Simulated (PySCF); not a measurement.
# Geometry relaxation, with input and output: C₂H₆Si (part 1 of 3)

C₂H₆Si, SMILES CC[SiH], computed with CAM-B3LYP/3-21G, RKS (PySCF 2.14.0).

The geometry comes from this level: PBE0-D4/def2-TZVP. Figures and captions count atoms from 1; the log counts them from 0 in places.

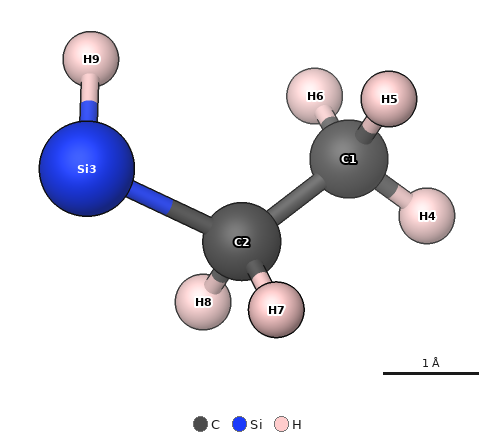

Fig. 1: The starting structure (ball-and-stick view, seen at a tilt; atoms are numbered from 1 in the order of the input).

Input (input.py)
```python
# CC[SiH]
from pyscf import gto, dft
from pyscf.geomopt.geometric_solver import kernel as optimise

mol = gto.Mole()
mol.atom = [
    ('C', (-0.593600, 0.495600, -0.562700)),
    ('C', (0.423400, -0.563800, -0.158900)),
    ('Si', (1.475100, -0.358700, 1.398700)),
    ('H', (-1.208900, 0.173100, -1.407700)),
    ('H', (-0.098000, 1.423000, -0.860500)),
    ('H', (-1.258400, 0.736300, 0.269500)),
    ('H', (1.051000, -0.864800, -1.004300)),
    ('H', (-0.103000, -1.497700, 0.133400)),
    ('H', (0.401100, 0.410600, 2.175300)),
]
mol.verbose = 3
mol.basis = '3-21g'
mol.charge = 0
mol.max_memory = 1860
mol.spin = 0
mol.build()

calc0 = dft.RKS(mol, xc='cam-b3lyp')
calc0.conv_tol = 1e-10
calc0.grids.level = 4
converged, mol_eq = optimise(calc0, maxsteps=60, convergence_set='GAU_TIGHT')
print('converged:', converged)
print(mol_eq.tostring())

calc0.reset(mol_eq)
mol = mol_eq
calc0.kernel()
if not calc0.converged:
    calc0 = calc0.newton().run(calc0.mo_coeff, calc0.mo_occ)
etot = calc0.e_tot
print('E(%s) = %.9f' % ('CAM-B3LYP', etot))
```

Command:
```bash
OMP_NUM_THREADS=1 python input.py
```

Log
```
#|     Arguments passed to driver run_optimizer():      |#
convergence_set           GAU_TIGHT
customengine              <pyscf.geomopt.geometric_solver.PySCFEngine object>
maxiter                   60
----------------------------------------------------------
Custom engine selected.
Bonds will be generated from interatomic distances less than 1.20 times sum of covalent radii
27 internal coordinates being used (instead of 27 Cartesians)
Internal coordinate system (atoms numbered from 1):
Distance 1-2
Distance 1-4
Distance 1-5
Distance 1-6
Distance 2-3
Distance 2-7
Distance 2-8
Distance 3-9
Angle 2-1-4
Angle 2-1-5
Angle 2-1-6
Angle 4-1-5
Angle 4-1-6
Angle 5-1-6
Angle 1-2-3
Angle 1-2-7
Angle 1-2-8
Angle 3-2-7
Angle 3-2-8
Angle 7-2-8
Angle 2-3-9
Dihedral 4-1-2-3
Dihedral 4-1-2-7
Dihedral 4-1-2-8
Dihedral 5-1-2-3
Dihedral 5-1-2-7
Dihedral 5-1-2-8
Dihedral 6-1-2-3
Dihedral 6-1-2-7
Dihedral 6-1-2-8
Dihedral 1-2-3-9
Dihedral 7-2-3-9
Dihedral 8-2-3-9
Translation-X 1-9
Translation-Y 1-9
Translation-Z 1-9
Rotation-A 1-9
Rotation-B 1-9
Rotation-C 1-9
<class 'geometric.internal.Distance'> : 8
<class 'geometric.internal.Angle'> : 13
<class 'geometric.internal.Dihedral'> : 12
<class 'geometric.internal.TranslationX'> : 1
<class 'geometric.internal.TranslationY'> : 1
<class 'geometric.internal.TranslationZ'> : 1
<class 'geometric.internal.RotationA'> : 1
<class 'geometric.internal.RotationB'> : 1
<class 'geometric.internal.RotationC'> : 1
> ===== Optimization Info: ====
> Job type: Energy minimization
> Maximum number of optimization cycles: 60
> Initial / maximum trust radius (Angstrom): 0.100 / 0.300
> Convergence Criteria:
> Will converge when all 5 criteria are reached:
>  |Delta-E| < 1.00e-06
>  RMS-Grad  < 1.00e-05
>  Max-Grad  < 1.50e-05
>  RMS-Disp  < 4.00e-05
>  Max-Disp  < 6.00e-05
> === End Optimization Info ===

Geometry optimization cycle 1
Cartesian coordinates (Angstrom)
 Atom        New coordinates             dX        dY        dZ
   C  -0.593600   0.495600  -0.562700    0.000000  0.000000  0.000000
   C   0.423400  -0.563800  -0.158900    0.000000  0.000000  0.000000
  Si   1.475100  -0.358700   1.398700    0.000000  0.000000  0.000000
   H  -1.208900   0.173100  -1.407700    0.000000  0.000000  0.000000
   H  -0.098000   1.423000  -0.860500    0.000000  0.000000  0.000000
   H  -1.258400   0.736300   0.269500    0.000000  0.000000  0.000000
   H   1.051000  -0.864800  -1.004300    0.000000  0.000000  0.000000
   H  -0.103000  -1.497700   0.133400    0.000000  0.000000 -0.000000
   H   0.401100   0.410600   2.175300    0.000000  0.000000  0.000000

WARN: Mole.unit (angstrom) is changed to Bohr

converged SCF energy = -367.228518008945
--------------- RKS_Scanner gradients ---------------
         x                y                z
0 C     0.0045066735    -0.0059601642     0.0012104055
1 C     0.0009343203     0.0099830854     0.0085450384
2 Si    -0.0121676607    -0.0016841085    -0.0095389254
3 H     0.0000515590     0.0012144778     0.0004949692
4 H    -0.0012113279    -0.0009522546     0.0004500304
5 H     0.0008158595     0.0002279420    -0.0014134790
6 H     0.0002550580    -0.0011681512     0.0005343116
7 H     0.0033336813     0.0010979736     0.0023116208
8 H     0.0034803196    -0.0027584765    -0.0025908378
----------------------------------------------
cycle 1: E = -367.228518009  dE = -367.229  norm(grad) = 0.022925
Step    0 : Gradient = 7.642e-03/1.555e-02 (rms/max) Energy = -367.2285180089
Hessian Eigenvalues: 2.30000e-02 2.30000e-02 5.00000e-02 ... 3.43654e-01 3.44825e-01 3.45831e-01

Geometry optimization cycle 2
Cartesian coordinates (Angstrom)
 Atom        New coordinates             dX        dY        dZ
   C  -0.597333   0.496151  -0.564408   -0.003733  0.000551 -0.001708
   C   0.421818  -0.580026  -0.165242   -0.001582 -0.016226 -0.006342
  Si   1.495672  -0.348172   1.422616    0.020572  0.010528  0.023916
   H  -1.208511   0.175148  -1.414487    0.000389  0.002048 -0.006787
   H  -0.093935   1.424578  -0.854167    0.004065  0.001578  0.006333
   H  -1.265030   0.728487   0.270907   -0.006630 -0.007813  0.001407
   H   1.050018  -0.866003  -1.015288   -0.000982 -0.001203 -0.010988
   H  -0.123046  -1.514352   0.102586   -0.020046 -0.016652 -0.030814
   H   0.409192   0.437758   2.199984    0.008092  0.027158  0.024684
converged SCF energy = -367.229655911718
--------------- RKS_Scanner gradients ---------------
         x                y                z
0 C     0.0008628251    -0.0034898082    -0.0005825029
1 C     0.0017010066     0.0072648264    -0.0001603785
2 Si    -0.0016855899    -0.0018280587    -0.0008303935
3 H    -0.0003100580     0.0004560535    -0.0001323002
4 H    -0.0000139857     0.0002722513    -0.0000365212
5 H    -0.0002984345     0.0003669090     0.0000863446
6 H    -0.0007242740    -0.0011616898    -0.0003356767
7 H     0.0001118630    -0.0018135120     0.0015409189
8 H     0.0003561051    -0.0000665890     0.0004531517
----------------------------------------------
cycle 2: E = -367.229655912  dE = -0.0011379  norm(grad) = 0.00919019
Step    1 : Displace = 2.312e-02/4.034e-02 (rms/max) Trust = 1.000e-01 (=) Grad = 3.063e-03/7.463e-03 (rms/max) E (change) = -367.2296559117 (-1.138e-03) Quality = 1.177
Hessian Eigenvalues: 2.29214e-02 2.30004e-02 4.44373e-02 ... 3.43807e-01 3.45242e-01 3.50443e-01

Geometry optimization cycle 3
Cartesian coordinates (Angstrom)
 Atom        New coordinates             dX        dY        dZ
   C  -0.595338   0.495607  -0.556037    0.001994 -0.000544  0.008371
   C   0.417515  -0.597410  -0.166088   -0.004303 -0.017384 -0.000846
  Si   1.500949  -0.332577   1.422236    0.005277  0.015594 -0.000380
   H  -1.205129   0.181546  -1.409568    0.003383  0.006399  0.004920
   H  -0.084272   1.422535  -0.836563    0.009663 -0.002043  0.017603
   H  -1.261760   0.720790   0.281877    0.003270 -0.007697  0.010970
   H   1.053435  -0.865927  -1.015705    0.003416  0.000076 -0.000417
   H  -0.134308  -1.528457   0.084758   -0.011262 -0.014104 -0.017828
   H   0.397838   0.457413   2.177235   -0.011353  0.019654 -0.022750
converged SCF energy = -367.229907292612
--------------- RKS_Scanner gradients ---------------
         x                y                z
0 C    -0.0004647002    -0.0008660961    -0.0005421744
1 C     0.0007790677     0.0035048424    -0.0013292039
2 Si     0.0010504744    -0.0014871732     0.0008029368
3 H    -0.0000530549    -0.0001461716    -0.0000281562
4 H     0.0001655644     0.0002208288    -0.0000593325
5 H    -0.0001974800     0.0001484581     0.0002202717
6 H    -0.0003904905    -0.0004530600    -0.0000503568
7 H    -0.0003068120    -0.0013281305     0.0008769799
8 H    -0.0005819506     0.0004073948     0.0001101511
----------------------------------------------
cycle 3: E = -367.229907293  dE = -0.000251381  norm(grad) = 0.00485757
Step    2 : Displace = 1.835e-02/3.197e-02 (rms/max) Trust = 1.414e-01 (+) Grad = 1.619e-03/3.829e-03 (rms/max) E (change) = -367.2299072926 (-2.514e-04) Quality = 1.363
Hessian Eigenvalues: 2.29563e-02 2.32950e-02 2.78317e-02 ... 3.43788e-01 3.45232e-01 3.48649e-01

Geometry optimization cycle 4
Cartesian coordinates (Angstrom)
 Atom        New coordinates             dX        dY        dZ
   C  -0.592845   0.493148  -0.550362    0.002494 -0.002459  0.005675
   C   0.411782  -0.613176  -0.166622   -0.005733 -0.015766 -0.000534
  Si   1.500549  -0.311057   1.415109   -0.000399  0.021520 -0.007126
   H  -1.202364   0.190093  -1.407884    0.002765  0.008547  0.001684
   H  -0.074228   1.418041  -0.821740    0.010045 -0.004494  0.014824
   H  -1.258651   0.713958   0.288413    0.003109 -0.006832  0.006535
   H   1.055003  -0.866491  -1.015539    0.001568 -0.000564  0.000165
   H  -0.142908  -1.541022   0.070482   -0.008600 -0.012565 -0.014277
   H   0.392534   0.469876   2.170000   -0.005304  0.012463 -0.007235
converged SCF energy = -367.230000906938
--------------- RKS_Scanner gradients ---------------
         x                y                z
0 C    -0.0004734365     0.0005754114    -0.0002065514
1 C    -0.0000515416    -0.0000748517    -0.0011527658
2 Si     0.0006502792    -0.0003820559     0.0009965811
3 H     0.0000360065    -0.0002679495     0.0000781273
4 H     0.0000821541    -0.0000988494    -0.0000214361
5 H     0.0001215791    -0.0000792315     0.0001052569
6 H    -0.0001729818     0.0001610802    -0.0001085260
7 H     0.0000146707    -0.0002219930     0.0001677422
8 H    -0.0002052078     0.0003893451     0.0001405780
----------------------------------------------
cycle 4: E = -367.230000907  dE = -9.36143e-05  norm(grad) = 0.00199602
Step    3 : Displace = 1.505e-02/2.254e-02 (rms/max) Trust = 2.000e-01 (+) Grad = 6.653e-04/1.250e-03 (rms/max) E (change) = -367.2300009069 (-9.361e-05) Quality = 1.148
Hessian Eigenvalues: 1.91449e-02 2.30111e-02 2.87828e-02 ... 3.43782e-01 3.45246e-01 3.48004e-01

Geometry optimization cycle 5
Cartesian coordinates (Angstrom)
 Atom        New coordinates             dX        dY        dZ
   C  -0.592160   0.492415  -0.549293    0.000685 -0.000732  0.001069
   C   0.410368  -0.615827  -0.165097   -0.001414 -0.002651  0.001525
  Si   1.502492  -0.302317   1.409368    0.001943  0.008740 -0.005741
   H  -1.201444   0.192986  -1.408280    0.000920  0.002893 -0.000397
   H  -0.071944   1.416949  -0.819091    0.002284 -0.001092  0.002649
   H  -1.259210   0.714318   0.288195   -0.000559  0.000360 -0.000217
   H   1.055163  -0.868205  -1.013229    0.000159 -0.001714  0.002311
   H  -0.144770  -1.542674   0.070763   -0.001862 -0.001652  0.000282
   H   0.390208   0.465607   2.168586   -0.002326 -0.004268 -0.001414
converged SCF energy = -367.230017338599
--------------- RKS_Scanner gradients ---------------
         x                y                z
0 C    -0.0002643678     0.0003160165    -0.0000219374
1 C    -0.0001227618    -0.0003427568    -0.0003160380
2 Si     0.0001638257    -0.0001885344     0.0004245356
3 H    -0.0000537363    -0.0000736872     0.0000644224
4 H     0.0000207544    -0.0001077694    -0.0000408217
5 H     0.0000723054     0.0000222515     0.0000086063
6 H     0.0000634119     0.0002001812     0.0000314021
7 H     0.0001119744    -0.0000155212    -0.0000532084
8 H     0.0000101030     0.0001905988    -0.0000987730
----------------------------------------------
cycle 5: E = -367.230017339  dE = -1.64317e-05  norm(grad) = 0.000885515
Step    4 : Displace = 4.596e-03/1.060e-02 (rms/max) Trust = 2.828e-01 (+) Grad = 2.952e-04/4.926e-04 (rms/max) E (change) = -367.2300173386 (-1.643e-05) Quality = 1.406
Hessian Eigenvalues: 9.75457e-03 2.29952e-02 3.30510e-02 ... 3.43784e-01 3.45342e-01 3.49063e-01

Geometry optimization cycle 6
Cartesian coordinates (Angstrom)
 Atom        New coordinates             dX        dY        dZ
   C  -0.591320   0.492297  -0.549836    0.000840 -0.000118 -0.000543
   C   0.409323  -0.616248  -0.163668   -0.001045 -0.000421  0.001430
  Si   1.505916  -0.291626   1.402665    0.003424  0.010691 -0.006703
   H  -1.199672   0.194017  -1.409887    0.001772  0.001031 -0.001606
   H  -0.070560   1.416820  -0.819406    0.001384 -0.000128 -0.000315
   H  -1.259778   0.715508   0.286256   -0.000568  0.001190 -0.001940
   H   1.053113  -0.871278  -1.011929   -0.002050 -0.003073  0.001300
   H  -0.146749  -1.541413   0.074628   -0.001979  0.001261  0.003865
   H   0.388115   0.454995   2.173401   -0.002092 -0.010613  0.004815
converged SCF energy = -367.230028819367
--------------- RKS_Scanner gradients ---------------
         x                y                z
0 C     0.0000732611    -0.0001778384     0.0000831610
1 C    -0.0002345422    -0.0000469982     0.0004265863
2 Si    -0.0003568836    -0.0000776557    -0.0001660920
3 H    -0.0000796800     0.0000375614     0.0000333067
4 H    -0.0000069599    -0.0000263182    -0.0000644481
5 H     0.0000573934     0.0000758318    -0.0000129831
6 H     0.0001834717     0.0001304106     0.0000540515
7 H     0.0001611682     0.0000275719    -0.0002303981
8 H     0.0002040918     0.0000578318    -0.0001257246
----------------------------------------------
cycle 6: E = -367.230028819  dE = -1.14808e-05  norm(grad) = 0.00081319
Step    5 : Displace = 6.373e-03/1.308e-02 (rms/max) Trust = 3.000e-01 (+) Grad = 2.711e-04/4.891e-04 (rms/max) E (change) = -367.2300288194 (-1.148e-05) Quality = 1.410
Hessian Eigenvalues: 4.37940e-03 2.30036e-02 3.11828e-02 ... 3.43814e-01 3.45403e-01 3.51080e-01

Geometry optimization cycle 7
Cartesian coordinates (Angstrom)
 Atom        New coordinates             dX        dY        dZ
   C  -0.590317   0.492934  -0.551084    0.001003  0.000637 -0.001248
   C   0.409043  -0.615838  -0.162493   -0.000280  0.000409  0.001175
  Si   1.511534  -0.278283   1.395521    0.005618  0.013344 -0.007144
   H  -1.197563   0.194437  -1.411808    0.002108  0.000420 -0.001921
   H  -0.069408   1.417382  -0.821157    0.001152  0.000562 -0.001752
   H  -1.260184   0.717423   0.283635   -0.000406  0.001915 -0.002621
   H   1.049579  -0.876074  -1.011659   -0.003534 -0.004796  0.000269
   H  -0.148850  -1.538012   0.082049   -0.002101  0.003401  0.007421
   H   0.384094   0.438889   2.179834   -0.004021 -0.016106  0.006433
converged SCF energy = -367.230039519174
--------------- RKS_Scanner gradients ---------------
         x                y                z
0 C     0.0002623196    -0.0004928218     0.0000925368
1 C    -0.0002939573     0.0003017103     0.0008801335
2 Si    -0.0005062885    -0.0000737853    -0.0005093821
3 H    -0.0000865507     0.0001086586     0.0000097611
4 H    -0.0000369464     0.0000301051    -0.0000660608
5 H     0.0000212249     0.0001166522    -0.0000229543
6 H     0.0002491177     0.0000161771     0.0000560752
7 H     0.0001587965     0.0000012451    -0.0003279258
8 H     0.0002332597    -0.0000083277    -0.0001154161
----------------------------------------------
cycle 7: E = -367.230039519  dE = -1.06998e-05  norm(grad) = 0.00144921
Step    6 : Displace = 8.897e-03/1.784e-02 (rms/max) Trust = 3.000e-01 (=) Grad = 4.831e-04/9.757e-04 (rms/max) E (change) = -367.2300395192 (-1.070e-05) Quality = 1.551
Hessian Eigenvalues: 1.94821e-03 2.30203e-02 2.88644e-02 ... 3.45106e-01 3.46448e-01 3.49587e-01

Geometry optimization cycle 8
Cartesian coordinates (Angstrom)
 Atom        New coordinates             dX        dY        dZ
   C  -0.588507   0.494606  -0.553468    0.001810  0.001672 -0.002384
   C   0.409345  -0.615103  -0.161521    0.000302  0.000735  0.000971
  Si   1.520994  -0.254865   1.384822    0.009460  0.023418 -0.010699
   H  -1.193978   0.194622  -1.414839    0.003586  0.000184 -0.003031
   H  -0.067328   1.418749  -0.824550    0.002080  0.001367 -0.003393
   H  -1.260127   0.720216   0.279635    0.000057  0.002793 -0.004000
   H   1.042694  -0.884736  -1.012878   -0.006886 -0.008662 -0.001218
   H  -0.152336  -1.530986   0.096478   -0.003486  0.007026  0.014429
   H   0.376338   0.410114   2.190546   -0.007756 -0.028775  0.010713
converged SCF energy = -367.230053454247
--------------- RKS_Scanner gradients ---------------
         x                y                z
0 C     0.0003417866    -0.0006285490     0.0000303666
1 C    -0.0002861816     0.0006289119     0.0009635142
2 Si    -0.0004152816    -0.0000818574    -0.0006104220
3 H    -0.0000580688     0.0001163761    -0.0000155811
4 H    -0.0000423783     0.0000719059    -0.0000427669
5 H    -0.0000119212     0.0001053571    -0.0000065888
6 H     0.0002182569    -0.0001089932     0.0000258201
7 H     0.0000914317    -0.0000560085    -0.0003065876
8 H     0.0001627631    -0.0000491712    -0.0000415730
```

The PySCF run behind this (9 atoms in its input) took 2 min on one thread of Arm Neoverse V1. The host was shared with other jobs.
